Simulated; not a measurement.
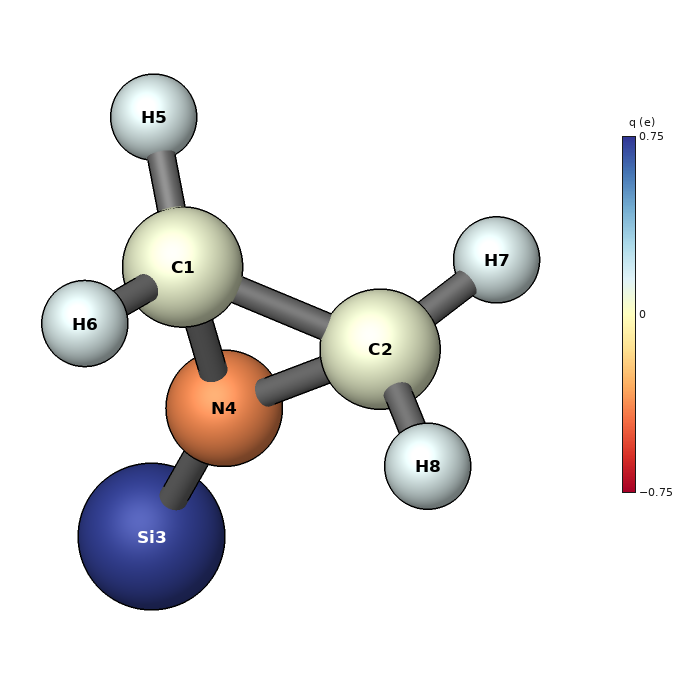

Atoms are coloured by their Mulliken charges. Charge +1, singlet. Computed geometry: PBE-D4/def2-SVP optimisation. No frequency run is at hand to confirm it as a minimum. Level of theory: RKS PBE-D4/def2-SVP.

**Which atom carries the highest charge (most positive or least negative)?**

Si3 (0.72 e).

**And the lowest?**

N4 (−0.38 e).

Give the Mulliken charges atom by atom.

| atom | value (e) |
| --- | --- |
| C1 | 0.06 |
| C2 | 0.06 |
| Si3 | 0.72 |
| N4 | −0.38 |
| H5 | 0.14 |
| H6 | 0.14 |
| H7 | 0.14 |
| H8 | 0.14 |

Mulliken values depend strongly on the basis set and can even reverse the polarity of a bond.

The run behind this (8 atoms in its input) took 20 s on 2 threads of Arm Neoverse V1. The host was shared, and the program was a development build.
